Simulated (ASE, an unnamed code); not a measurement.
# Structural relaxation of graphene/graphane periodic stack (74 atoms)

Wanted: the relaxed structure of graphene/graphane periodic stack (74 atoms) and its electronic structure.

Calculated with the unnamed code; Kohn-Sham DFT, PBE+D4, PAW (set soft_2), plane waves.

## (1) Set-up

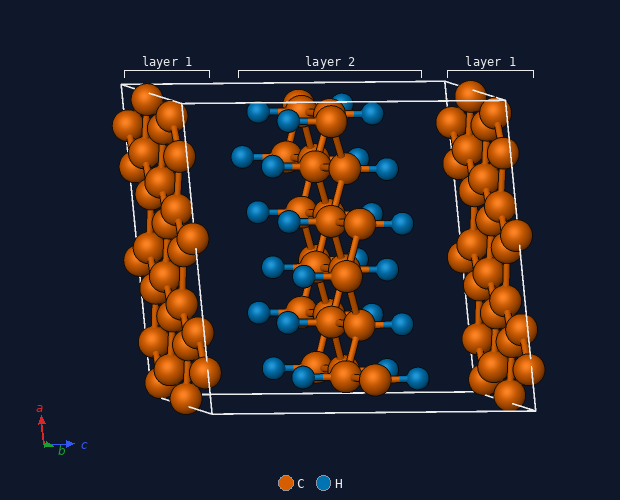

Start, viewed from the side, with the c axis across the page; carbon orange, hydrogen blue. Some periodic images of atoms are drawn too.

The cell holds 74 atoms: 50 C and 24 H. Cell: a = 8.834 Å, b = 8.834 Å, c = 8.340 Å, α = 90.0°, β = 90.0°, γ = 120.0°. It derives from C and CH. 13 cells of graphene (a = 2.46 Å, strained -0.40 %) and 12 cells of graphane (a = 2.54 Å, +0.40 %) on one hexagonal cell, twist 16.10 deg; facing planes 2.82, 2.84 Å apart; periodic along z; displaced by a Gaussian of 0.01 Å. Regions: layer 1, 26 atoms (26 C); layer 2, 48 atoms (24 C and 24 H).

## (2) Single point at the start

A single point comes first, to see the forces before anything moves.

The input, input.yaml:

```yaml
crystal:
  lattice:
    - [8.8342, 0.0, 0.0]
    - [-4.4171, 7.65064, 0.0]
    - [0.0, 0.0, 8.34]
  atoms:
    - { symbol: C, position: [0.25515, 0.89513, 0.99996] }
    - { symbol: C, position: [0.20566, 0.71752, 0.99917] }
    - { symbol: C, position: [0.3337, 0.66723, 0.00064] }
    - { symbol: C, position: [0.28386, 0.48637, 0.001] }
    [... 64 atom lines left out ...]
    - { symbol: H, position: [0.93384, 0.08521, 0.66009] }
    - { symbol: H, position: [0.93534, 0.92018, 0.33828] }
    - { symbol: C, position: [0.93393, 0.58817, 0.52751] }
    - { symbol: C, position: [0.93449, 0.42059, 0.47178] }
    - { symbol: H, position: [0.93558, 0.58758, 0.66032] }
    - { symbol: H, position: [0.93456, 0.42009, 0.33854] }
kpoints:
  mp_grid: { grid: [2, 2, 2] }
hamiltonian:
  xc: pbe
  dispersion: d4
scf:
  occupations: { method: fermi_dirac, width: 0.025 }
output:
  forces: true
  stress: true
  populations: true
  dos:
    method: { smearing: { sigma: 0.15 } }
    de: 0.1
    projected:
      site_lists:
        C: [C]
        H: [H]
        layer_1: [0, 1, 2, 3, 4, 5, 6, 7, 8, 9, 10, 11, 12, 13, 14, 15, 16, 17, 18, 19, 20, 21, 22, 23, 24, 25]
        layer_2: [26, 27, 28, 29, 30, 31, 32, 33, 34, 35, 36, 37, 38, 39, 40, 41, 42, 43, 44, 45, 46, 47, 48, 49, 50, 51, 52, 53, 54, 55, 56, 57, 58, 59, 60, 61, 62, 63, 64, 65, 66, 67, 68, 69, 70, 71, 72, 73]
  eigenvalues: true
```

The run is started by

```console
> dft run input.yaml --threads 4 --pin off --max-ram 8192MiB --backend cpu --events-out ev --progress --plain --runs-dir out
```

It took 21 s on 4 threads of Intel Xeon 6975P-C (Granite Rapids), shared host; peak memory 2.5 GiB; 66 s of CPU time.

Numbers from this run:

| Item | Value |
| --- | --- |
| free energy | -12940.4271 eV |
| free energy per atom | -174.8706 eV/atom |
| SCF cycles | 8 |
| pressure | -0.3679 GPa |
| r.m.s. force component | 0.4407 eV/Å |
| longest force | 1.913 eV/Å |
| Fermi energy | 5.47 eV |
| spilling of the projection | 0.007945 |

The r.m.s. force component of 0.44 eV/Å and the pressure of -0.37 GPa set the starting point.

Neighbours are counted within 1.98 Å (C-C), 1.39 Å (C-H).

Length of the force by element and coordination:

```csv
element,coordination,atoms,mean length of the force (eV/Å),spread,least,most
C,all,50,0.832,0.345,0.320,1.91
C,3,26,0.776,0.306,0.320,1.62
C,4,24,0.891,0.374,0.333,1.91
H,all,24,0.285,0.163,0.0954,0.664
```

## (3) Relaxation

The atoms are relaxed in the fixed cell, aiming at the force tolerance of the input.

input.yaml, the sections that differ from step 2:

```yaml
output:
  forces: true
relax:
  f_tol: 0.03
  max_steps: 144
# crystal, kpoints, hamiltonian, scf: as in step 2
```

It took 33 s on 4 threads; peak memory 2.6 GiB; 1.8 min of CPU time.

The steps of the relaxation:

```
step  energy less that of the first step (eV)  largest force component (eV/Å)
   1                                   0.0000                          1.6009
   2                                  -0.2767                          0.6924
   3                                  -0.3336                          0.0161
   4                                  -0.3336                          0.0168
```

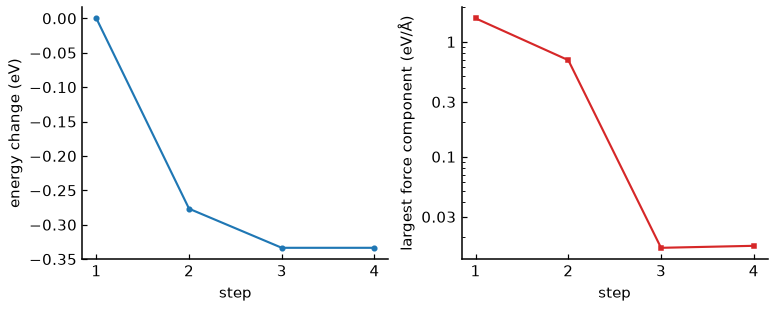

Energy and largest force along the relaxation.

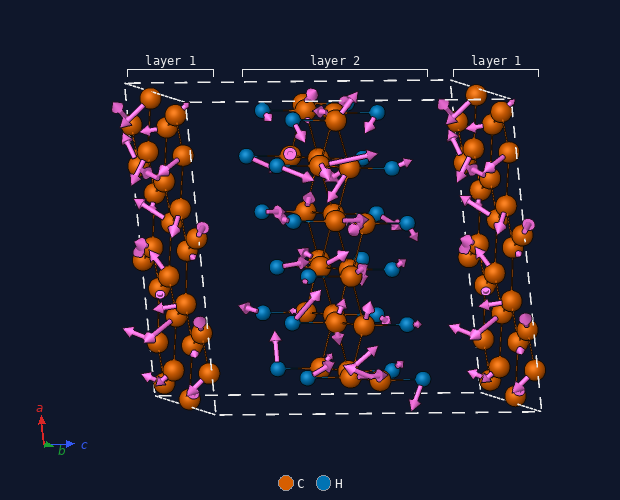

Displacements in the relaxation, exaggerated; the longest in the cell stands for 0.03 Å. Some periodic images of atoms are drawn too.

The atoms that moved most (Å):

```csv
atom,dx,dy,dz,length
C64,0.005,0.006,0.033,0.034
H42,0.010,0.024,0.014,0.029
C4,-0.019,0.006,-0.021,0.029
H57,-0.005,-0.020,-0.019,0.028
H66,-0.014,0.008,0.019,0.025
C12,0.016,-0.001,-0.019,0.025
C28,0.005,-0.008,0.022,0.024
C13,0.004,0.019,-0.013,0.023
```

The relaxation changed the energy by -4.51 meV/atom, and atoms moved by 0.017 Å r.m.s., 0.034 Å at most.

## (4) Structure statistics after relaxation

Bonds before and after, by the cutoffs listed below:

| pair | bonds before | bonds after | mean before (Å) | mean after (Å) | spread before (Å) | spread after (Å) |
| --- | --- | --- | --- | --- | --- | --- |
| C-C | 75 | 75 | 1.477 | 1.476 | 0.066 | 0.063 |
| C-H | 24 | 24 | 1.106 | 1.109 | 0.012 | 0.000 |

Density 1.84 g/cm³, 7.617 Å³ an atom.

Pair distribution functions g(r), in bins of 0.2 Å:

```csv
r (Å),total,C-C,C-H,H-H
1.10,1.55,0.00,3.54,0.00
1.30,0.00,0.00,0.00,0.00
1.50,2.84,6.22,0.00,0.00
1.70,0.00,0.00,0.00,0.00
1.90,0.00,0.00,0.00,0.00
2.10,1.30,0.00,2.98,0.00
2.30,0.00,0.00,0.00,0.00
2.50,2.85,4.26,0.00,8.60
2.70,1.53,0.00,3.50,0.00
2.90,1.02,1.60,0.66,0.00
3.10,0.59,0.00,0.62,2.96
3.30,0.83,0.00,1.89,0.00
3.50,0.28,0.00,0.64,0.00
3.70,0.71,1.01,0.58,0.00
3.90,0.89,1.01,0.55,1.77
4.10,1.11,0.47,2.05,0.00
4.30,0.82,1.29,0.52,0.00
4.50,1.82,1.61,1.79,2.87
4.70,0.86,0.85,0.46,2.51
4.90,0.87,1.47,0.45,0.00
5.10,1.23,1.79,0.42,2.15
5.30,1.19,1.26,1.40,0.00
5.50,0.99,0.74,1.48,0.00
5.70,0.77,1.00,0.72,0.00
5.90,0.98,0.83,0.79,2.41
6.10,0.95,1.06,1.07,0.00
6.30,0.62,0.62,0.60,0.69
6.50,1.16,1.69,0.73,0.67
```

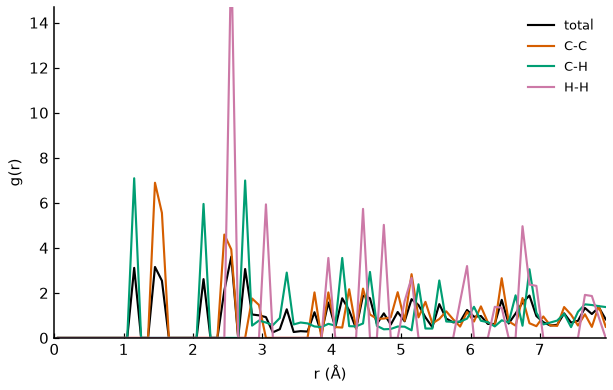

Pair distribution functions, with peaks cut at 14.

Bonds by pair of elements; cutoffs follow the first minimum of g(r), held within bounds set by covalent radii, and pairs that aren't listed don't count as bonded:

```
pair A-B  cutoff (Å)  bonds  mean length (Å)  spread (Å)  shortest (Å)  B about A  A about B
     C-C        1.93     75             1.48       0.063          1.41          3          3
     C-H        1.39     24             1.11           0          1.11       0.48          1
```

How many atoms have how many bonded neighbours:

```csv
element,mean,1,3,4
C,3.48,0,26,24
H,1,24,0,0
```

Bond angles (no mean is given where the spread exceeds 20°):

```
angle  count  mean (°)  spread (°)
C-C-C    150       116         4.2
C-C-H     72       107           0
```

Bond length by coordination (bonds to H left out):

```
element  coordination  atoms  mean bond length (Å)
      C             3     26                  1.42
      C             4     24                  1.54
```

Rings of the network by King's shortest-path rule, up to 12 atoms, one path for each pair of neighbours; H, halogens, alkali and alkaline-earth atoms are left out, and the last column divides by all other atoms, bonded or not:

```csv
ring size (atoms),rings,per network atom
6,25,0.5
```

Counting bonds as in the table, 52 % of C atoms have 3 and all H atoms have 1 bonded neighbour. The C-C-C angle averages 116° with a spread of 4°. All rings counted have 6 atoms.

## (5) Single point at the relaxed geometry

The electronic structure is read at the final geometry, in a run of its own.

The input, input.yaml:

```yaml
crystal:
  lattice:
    - [8.8342, 0.0, 0.0]
    - [-4.4171, 7.65064, 0.0]
    - [0.0, 0.0, 8.34]
  atoms:
    - { symbol: C, position: [0.25635, 0.89732, 0.99947] }
    - { symbol: C, position: [0.20509, 0.71783, 0.99921] }
    - { symbol: C, position: [0.33333, 0.66658, 0.9987] }
    - { symbol: C, position: [0.28204, 0.48709, 0.99848] }
    [... 64 atom lines left out ...]
    - { symbol: H, position: [0.93405, 0.08722, 0.65957] }
    - { symbol: H, position: [0.9338, 0.92055, 0.33887] }
    - { symbol: C, position: [0.93404, 0.5873, 0.52651] }
    - { symbol: C, position: [0.93399, 0.42059, 0.47182] }
    - { symbol: H, position: [0.93417, 0.58741, 0.65941] }
    - { symbol: H, position: [0.93396, 0.42051, 0.33891] }
kpoints:
  mp_grid: { grid: [2, 2, 2] }
hamiltonian:
  xc: pbe
  dispersion: d4
scf:
  occupations: { method: fermi_dirac, width: 0.025 }
output:
  forces: true
  stress: true
  populations: true
  dos:
    method: { smearing: { sigma: 0.1 } }
    de: 0.1
    projected:
      site_lists:
        C: [C]
        H: [H]
        layer_1: [0, 1, 2, 3, 4, 5, 6, 7, 8, 9, 10, 11, 12, 13, 14, 15, 16, 17, 18, 19, 20, 21, 22, 23, 24, 25]
        layer_2: [26, 27, 28, 29, 30, 31, 32, 33, 34, 35, 36, 37, 38, 39, 40, 41, 42, 43, 44, 45, 46, 47, 48, 49, 50, 51, 52, 53, 54, 55, 56, 57, 58, 59, 60, 61, 62, 63, 64, 65, 66, 67, 68, 69, 70, 71, 72, 73]
  eigenvalues: true
  write_density: true
  write_potential: true
  volumetric_format: npy
  elf: true
```

Wall time 19 s (4 threads); peak memory 2.6 GiB.

Numbers from this run:

- free energy: -12940.7606 eV
- free energy per atom: -174.8751 eV/atom
- SCF cycles: 8
- pressure: -0.2934 GPa
- r.m.s. force component: 0.006 eV/Å
- longest force: 0.01679 eV/Å
- Fermi energy: 5.402 eV
- spilling of the projection: 0.007943

Löwdin charges by element and coordination (they lack the spilled electrons, 0.024 e an atom on average):

| element | coordination | atoms | mean charge (e) | spread | least | most |
| --- | --- | --- | --- | --- | --- | --- |
| C | all | 50 | -0.0308 | 0.0701 | -0.104 | 0.0368 |
| C | 3 | 26 | 0.0365 | 1.0e-4 | 0.0363 | 0.0368 |
| C | 4 | 24 | -0.104 | 2.0e-4 | -0.104 | -0.103 |
| H | all | 24 | 0.138 | 1.0e-4 | 0.138 | 0.139 |

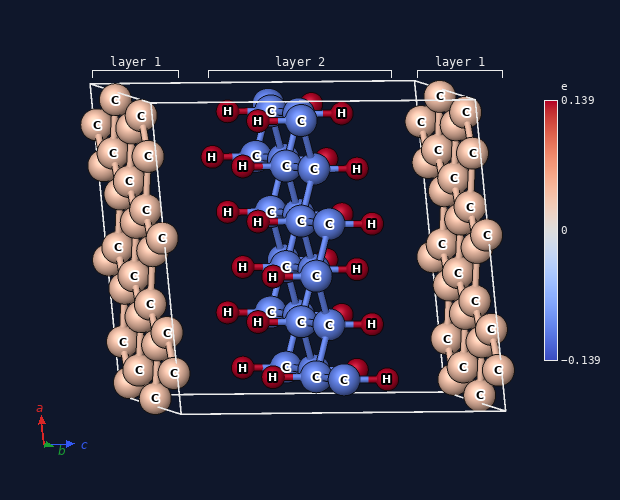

Atoms coloured by Löwdin charge. Some periodic images of atoms are drawn too.

By region:

```csv
region,atoms,mean length of the force (eV/Å)
layer 1,26,0.005
layer 2,48,0.012
```

Density of states as counts of states in windows of 1 eV (from the Fermi level), total and the larger projections:

```
from (eV)  to (eV)  total   C p  layer 2  layer 1  H s  C s
      -18      -17    6.0   1.6      3.0      2.9  0.4  3.9
      -17      -16   12.0   4.0      5.9      5.9  0.6  7.1
      -16      -15    2.1   0.7      1.6      0.5  0.2  1.2
      -15      -14   14.1   5.6      6.9      7.1  0.6  7.7
      -14      -13    5.6   2.8      2.9      2.7  0.3  2.5
      -13      -12    6.8   3.6      2.0      4.7  0.2  2.8
      -12      -11   10.8   6.4      6.4      4.3  0.6  3.7
      -11      -10    8.4   6.3      3.2      5.0  0.9  1.1
      -10       -9   17.4   9.1     14.5      2.7  3.2  4.9
       -9       -8   10.6   9.2      1.1      9.4  0.1  1.1
       -8       -7   15.7  13.7      6.2      9.3  1.1  0.7
       -7       -6   23.6  21.2     11.0     12.4  1.7  0.6
       -6       -5   15.3  13.7      8.8      6.4  0.4  1.1
       -5       -4   25.8  22.8     16.5      9.2  2.7  0.2
       -4       -3   21.4  14.0     17.4      4.0  7.1  0.2
       -3       -2   12.0  11.2      7.2      4.8  0.5  0.3
       -2       -1    5.6   5.6      3.0      2.6  0.0  0.0
       -1        0    0.9   0.9      0.9      0.0  0.0  0.0
        0        1    2.5   2.5      0.0      2.5  0.0  0.0
        1        2    5.0   4.8      0.0      4.8  0.0  0.0
        2        3    3.2   2.9      0.1      2.8  0.1  0.0
        3        4    6.8   5.1      1.0      4.9  0.8  0.1
        4        5    4.1   1.4      1.9      0.8  1.0  0.3
```

Between -21 and -18 eV lie 10 more states.

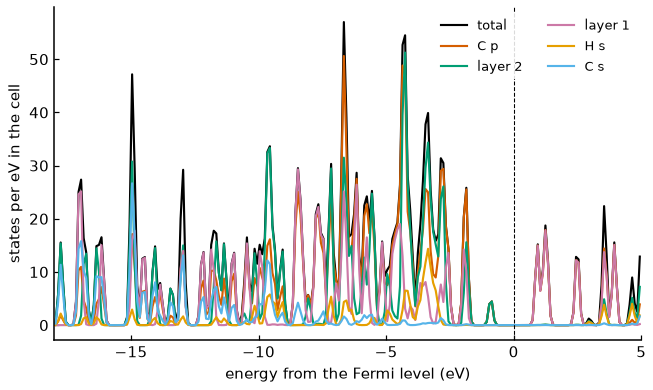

Total and projected density of states, with the broadening of the input.

The levels nearest the highest filled one (over half full), pooled over k-points and spins:

```csv
level less the highest filled one (eV),occupation
-0.948,2
-0.948,2
-0.0012,2
-9.0e-4,2
-3.0e-4,2
0,2
1.82,0
1.82,0
1.82,0
1.82,0
1.82,0
1.82,0
```

Planar average of the electrostatic potential energy along the normal, with the Fermi level as zero, after a running mean with a triangular window 4 Å wide at its base:

| height (Å) | potential energy (eV) |
| --- | --- |
| 0.0 | -9.65 |
| 0.3 | -9.05 |
| 0.7 | -6.75 |
| 1.0 | -4.92 |
| 1.3 | -3.10 |
| 1.7 | -0.73 |
| 1.9 | 0.16 |
| 2.4 | -0.25 |
| 2.6 | -1.51 |
| 2.9 | -3.06 |
| 3.3 | -5.40 |
| 3.6 | -6.86 |
| 3.9 | -7.94 |
| 4.3 | -8.22 |
| 4.6 | -7.42 |
| 4.9 | -6.09 |
| 5.3 | -3.78 |
| 5.6 | -2.21 |
| 5.8 | -0.76 |
| 6.3 | 0.24 |
| 6.5 | -0.26 |
| 7.0 | -2.36 |
| 7.2 | -4.14 |
| 7.5 | -5.97 |
| 7.9 | -8.51 |
| 8.2 | -9.52 |

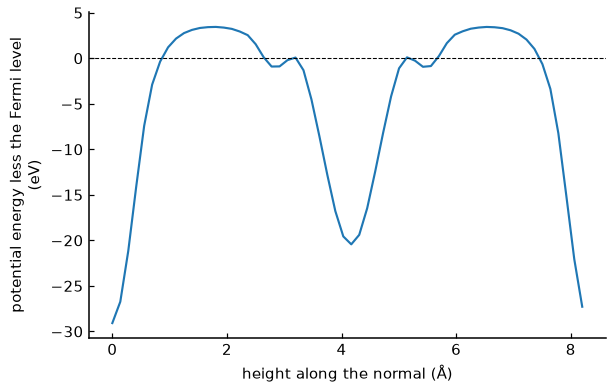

Planar average of the electrostatic potential energy; the dashed line is the Fermi level.

Mean Löwdin charges: C -0.03, H +0.14 e (they miss 0.79 % of the electrons, so they add up to more than the cell's charge). Charges this small depend on the projection, at times even in sign.

## (6) Summary of results

| Property | Result |
| --- | --- |
| energy change in the relaxation | -4.508 meV/atom |
| r.m.s. displacement | 0.017 Å |
| largest displacement | 0.034 Å |
| free energy per atom | -174.8751 eV/atom |
| density | 1.84 g/cm³ |
| pressure | -0.2934 GPa |
| r.m.s. force component | 0.006 eV/Å |
| wall time of the 3 DFT runs | 72 s |

**Reading.** Relaxation lowers the energy by 4.51 meV/atom and moves atoms by 0.017 Å r.m.s.; the r.m.s. force component goes from 0.44 to 0.006 eV/Å, the pressure goes from -0.37 to -0.29 GPa. By the final cutoffs no bond was broken or made. The r.m.s. move is of the size of the random displacements put into the start (0.017 Å r.m.s. in three dimensions). From the first step to the last the energy fell by 0.334 eV, and the largest move was 0.034 Å (C64). The C-H bonds go from 1.106 Å (spread 0.012) to 1.109 Å (spread 0.000). Counting bonds as in the table, 52 % of C atoms have 3 and all H atoms have 1 bonded neighbour. No gap is quoted: the bands of a honeycomb sheet meet or nearly meet at one point of the zone, so the spacing of levels depends on whether the mesh holds it and on how the neighbours disturb the sheet.

[Logs are printed without paths, hosts, clocks, repeated set-up lines and the standing remarks that a program may print on its own settings, such as how far it seeks lower states.]

[Hosts, paths, dates, database ids (printed as entryN), source tags and the programs' standing remarks are cut or masked in the printed files.]
